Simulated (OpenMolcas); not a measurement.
# C₆H₁₀: single-point calculation (part 1 of 2)

System: C₆H₁₀ (1,5-hexadiene).
Method: CASPT2/ANO-XS-VDZP, DKH2 (OpenMolcas 26.06).

The geometry comes from this level: GFN2-xTB.

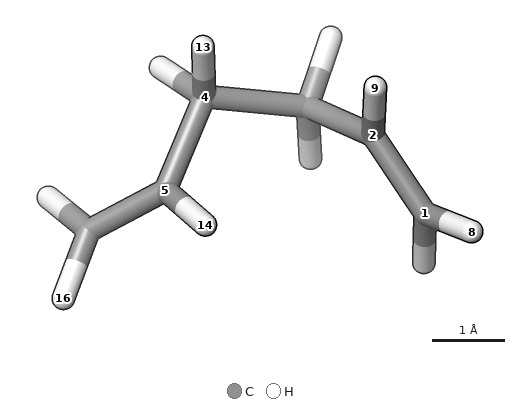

Figure 1. The input geometry (stick view, seen at a tilt; atoms are numbered from 1 in the order of the input).

### Results in brief

| quantity | value |
| --- | --- |
| outcome | converged |
| total energy | −233.897439 hartree |
| CASSCF energy | −233.107124 hartree |
| basis functions | 134 |
| hardware | 1 thread of Arm Neoverse V1, 24 GiB of memory available, shared host |
| wall time | 11 s |
| peak memory | 0.15 GiB |

### The input
```
&GATEWAY
  Coord
  16
  bohr
  C      0.61434996    -0.73156967     4.59464230
  C      1.73467410     0.40158570     2.67698603
  C      2.14417775    -0.76533908     0.13734529
  C      0.86383161     0.76756896    -1.97289297
  C     -1.94698483     0.75927306    -1.68603255
  C     -3.53915468    -0.07674178    -3.41360127
  H     -0.09320129    -2.63656479     4.44465474
  H      0.35942591     0.18141371     6.39581586
  H      2.42279897     2.31994117     2.87361203
  H      4.17483965    -0.83554241    -0.24732736
  H      1.41561274    -2.69520299     0.12111255
  H      1.38335511    -0.02018228    -3.80759027
  H      1.54961322     2.71682145    -1.88917810
  H     -2.63698053     1.48337832     0.09858701
  H     -2.89284944    -0.81509557    -5.19935466
  H     -5.55352714    -0.05370602    -3.12677864
  Basis
  ANO-XS-VDZP
  Group
  NoSym
  RICD

&SEWARD
  Relativistic
  R02E00

&RASSCF
  FileOrb
  $CurrDir/step2.RasOrb
  Spin
  1
  Nactel
  2 0 0
  Inactive
  22
  Ras2
  2
  OrbListing
  Nothing
  OrbAppear
  Compact

&CASPT2
  Imaginary
  0.2
```

Command:
```bash
export MOLCAS_MEM=1860
pymolcas step3.inp > step3.log
```

### Output
```
--- Start Module: gateway ---

                                              &GATEWAY

                       available to each process: 1.9 GB of memory, 1 thread

++    Symmetry information:
      ---------------------

                    Character Table for C1

                             E
                    a        1  x, y, xy, Rz, z, xz, Ry, yz, Rx, I
--

++    Basis set information:
      ----------------------

      Basis set label: C.ANO-XS...3S2P1D.

      Electronic valence basis set:
      ------------------
      Associated Effective Charge   6.000000 au
      Associated Actual Charge      6.000000 au
      Nuclear Model: Finite nucleus - Gaussian distribution
        Gaussian exponent, Xi/bohr**(-2):  6.80775E+08

      Shell  nPrim  nBasis  Cartesian Spherical Contaminant
         s       8       3        X
         p       4       2        X
         d       1       1                 X

      Basis set label: H.ANO-XS...2S1P.

      Electronic valence basis set:
      ------------------
      Associated Effective Charge   1.000000 au
      Associated Actual Charge      1.000000 au
      Nuclear Model: Finite nucleus - Gaussian distribution
        Gaussian exponent, Xi/bohr**(-2):  2.12482E+09

      Shell  nPrim  nBasis  Cartesian Spherical Contaminant
         s       4       2        X
         p       1       1        X
--

++    Molecular structure info:
      -------------------------

                    ************************************************
                    **** Cartesian Coordinates / bohr, angstrom ****
                    ************************************************

     Center  Label                x              y              z                     x              y              z
        1      C1               0.614350      -0.731570       4.594642              0.325100      -0.387130       2.431380
        2      C2               1.734674       0.401586       2.676986              0.917950       0.212510       1.416600
        3      C3               2.144178      -0.765339       0.137345              1.134650      -0.405000       0.072680
        4      C4               0.863832       0.767569      -1.972893              0.457120       0.406180      -1.044010
        5      C5              -1.946985       0.759273      -1.686033             -1.030300       0.401790      -0.892210
        6      C6              -3.539155      -0.076742      -3.413601             -1.872840      -0.040610      -1.806400
        7      H7              -0.093201      -2.636565       4.444655             -0.049320      -1.395210       2.352010
        8      H8               0.359426       0.181414       6.395816              0.190200       0.096000       3.384520
        9      H9               2.422799       2.319941       2.873612              1.282090       1.227660       1.520650
       10      H10              4.174840      -0.835542      -0.247327              2.209230      -0.442150      -0.130880
       11      H11              1.415613      -2.695203       0.121113              0.749110      -1.426240       0.064090
       12      H12              1.383355      -0.020182      -3.807590              0.732040      -0.010680      -2.014890
       13      H13              1.549613       2.716821      -1.889178              0.820020       1.437680      -0.999710
       14      H14             -2.636981       1.483378       0.098587             -1.395430       0.784970       0.052170
       15      H15             -2.892849      -0.815096      -5.199355             -1.530830      -0.431330      -2.751380
       16      H16             -5.553527      -0.053706      -3.126779             -2.938800      -0.028420      -1.654620

                    *************************************************
                    **** InterNuclear Distances / bohr, angstrom ****
                    *************************************************

     Atom centers         bohr        angstrom
   16 H16       6 C6      2.034820        1.076781
    8 H8        1 C1      2.035375        1.077074
   15 H15       6 C6      2.037595        1.078249
    7 H7        1 C1      2.037678        1.078293
   14 H14       5 C5      2.045798        1.082590
    9 H9        2 C2      2.047502        1.083492
   11 H11       3 C3      2.062873        1.091625
   12 H12       4 C4      2.063146        1.091770
   10 H10       3 C3      2.067967        1.094321
   13 H13       4 C4      2.068064        1.094372
    2 C2        1 C1      2.493306        1.319401
    6 C6        5 C5      2.493676        1.319596
    3 C3        2 C2      2.824745        1.494790
    5 C5        4 C4      2.825429        1.495152
    4 C4        3 C3      2.905546        1.537549
   13 H13      12 H12     3.346511        1.770897
   11 H11      10 H10     3.347748        1.771552
    8 H8        7 H7      3.457297        1.829523
   16 H16      15 H15     3.457527        1.829644
    9 H9        1 C1      3.942607        2.086338
   14 H14       6 C6      3.947576        2.088967
    7 H7        2 C2      3.961835        2.096513
   15 H15       5 C5      3.964433        2.097888
   16 H16       5 C5      3.967850        2.099696
    8 H8        2 C2      3.971080        2.101405
   10 H10       2 C2      4.004560        2.119122
   13 H13       5 C5      4.012413        2.123278
   12 H12       5 C5      4.024888        2.129879
   11 H11       2 C2      4.027951        2.131500
   10 H10       4 C4      4.063289        2.150200
   13 H13       3 C3      4.072560        2.155106
   11 H11       4 C4      4.084129        2.161228
   12 H12       3 C3      4.086151        2.162298
   14 H14       4 C4      4.130266        2.185643
    9 H9        3 C3      4.133248        2.187221
   15 H15      12 H12     4.566708        2.416598
   11 H11       7 H7      4.579626        2.423434
   12 H12      10 H10     4.597028        2.432643
    9 H9        8 H8      4.608332        2.438625
   16 H16      14 H14     4.612142        2.440641
    6 C6        4 C4      4.709011        2.491902
   13 H13      10 H10     4.712407        2.493698
    3 C3        1 C1      4.712644        2.493824
    5 C5        3 C3      4.731465        2.503783
    4 C4        2 C2      4.744859        2.510871
   12 H12      11 H11     4.753050        2.515206
   10 H10       9 H9      4.771476        2.524957
   14 H14      13 H13     4.795848        2.537854
   13 H13       9 H9      4.858409        2.570959
   12 H12       6 C6      4.938576        2.613382
   11 H11       1 C1      4.950792        2.619847
   13 H13       2 C2      5.122931        2.710938
   11 H11       5 C5      5.148421        2.724427
   14 H14       2 C2      5.189391        2.746108
   15 H15       4 C4      5.198801        2.751087
    7 H7        3 C3      5.201948        2.752752
   14 H14       3 C3      5.283721        2.796025
    9 H9        4 C4      5.322485        2.816538
--

            Nuclear Potential Energy            218.60754205 au

--- Stop Module: gateway /rc=_RC_ALL_IS_WELL_ ---

--- Start Module: seward ---

                                              &SEWARD

                       available to each process: 1.9 GB of memory, 1 thread

               SEWARD will generate:
                  Multipole Moment integrals up to order  2
                  Kinetic Energy integrals
                  Nuclear Attraction integrals (finite nuclei - Gaussian type)
                  One-Electron Hamiltonian integrals
                  Velocity integrals
                  Relativistic Douglas-Kroll-Hess integrals:
                    - Parametrization         : EXP
                    - DKH order of Hamiltonian: 2
                    - DKH order of Properties : 0
                         - multipole moment operators
                         - electric potential operators
                         - contact operators
                  Orbital angular momentum around ( -0.0173   0.0475   0.0451 )
                  Velocity quadrupole around ( -0.0173   0.0475   0.0451 )
                  RI decomposed two-electron repulsion integrals stored Cholesky style
                   - acCD auxiliary basis
                   - CD Threshold:   1.00E-04

                   Integrals are discarded if absolute value <: 1.00E-14
                   Integral cutoff threshold is set to       <: 1.00E-16

            Nuclear Potential Energy            218.60754205 au

      Basis set specifications :
      Symmetry species         a
      Basis functions          134

--- Stop Module: seward /rc=_RC_ALL_IS_WELL_ ---
--- Module seward spent 2 seconds ---

--- Start Module: rasscf ---

                                              &RASSCF

                       available to each process: 1.9 GB of memory, 1 thread

      Header of the ONEINT file:
      --------------------------

      OrdInt status: non-squared

      Cartesian coordinates in angstrom:
      -----------------------------------------------------
      No.  Label        X            Y            Z
      -----------------------------------------------------
       1   C1         0.32510000  -0.38713000   2.43138000
       2   C2         0.91795000   0.21251000   1.41660000
       3   C3         1.13465000  -0.40500000   0.07268000
       4   C4         0.45712000   0.40618000  -1.04401000
       5   C5        -1.03030000   0.40179000  -0.89221000
       6   C6        -1.87284000  -0.04061000  -1.80640000
       7   H7        -0.04932000  -1.39521000   2.35201000
       8   H8         0.19020000   0.09600000   3.38452000
       9   H9         1.28209000   1.22766000   1.52065000
      10   H10        2.20923000  -0.44215000  -0.13088000
      11   H11        0.74911000  -1.42624000   0.06409000
      12   H12        0.73204000  -0.01068000  -2.01489000
      13   H13        0.82002000   1.43768000  -0.99971000
      14   H14       -1.39543000   0.78497000   0.05217000
      15   H15       -1.53083000  -0.43133000  -2.75138000
      16   H16       -2.93880000  -0.02842000  -1.65462000
      -----------------------------------------------------
      Nuclear repulsion energy =  218.60754205

++    Wave function specifications:
      -----------------------------

      Number of closed shell electrons          44
      Number of electrons in active shells       2
      Max number of holes in RAS1 space          0
      Max nr of electrons in RAS3 space          0
      Number of inactive orbitals               22
      Number of active orbitals                  2
      Number of secondary orbitals             110
      Spin quantum number                      0.0
      State symmetry                             1
--

++    Orbital specifications:
      -----------------------

      Symmetry species                           1
                                                 a
      Frozen orbitals                            0
      Inactive orbitals                         22
      Active orbitals                            2
      RAS1 orbitals                              0
      RAS2 orbitals                              2
      RAS3 orbitals                              0
      Secondary orbitals                       110
      Deleted orbitals                           0
      Number of basis functions                134
--

++    CI expansion specifications:
      ----------------------------

      Number of CSFs                             3
      Number of spin combinations                3
      Number of determinants                     4
      Number of root(s) required                 1
      Root chosen for geometry opt.              1
      CI root used                               1

      highest root included in the CI            1
      max. size of the explicit Hamiltonian      3
--

++    Optimization specifications:
      ----------------------------

      RASSCF algorithm: LK RI/DF
      Maximum number of macro iterations       200
      Maximum number of SX iterations          100
      Threshold for RASSCF energy            1.000E-08
      Threshold for max MO rotation          1.000E-01
      Threshold for max BLB element          1.000E-04
      Level shift parameter                  5.000E-01
      Make Quasi-Newton update
--

      The MO-coefficients are taken from the file:
      step2.RasOrb
      Title: RASSCF average (pseudo-natural) orbitals
```
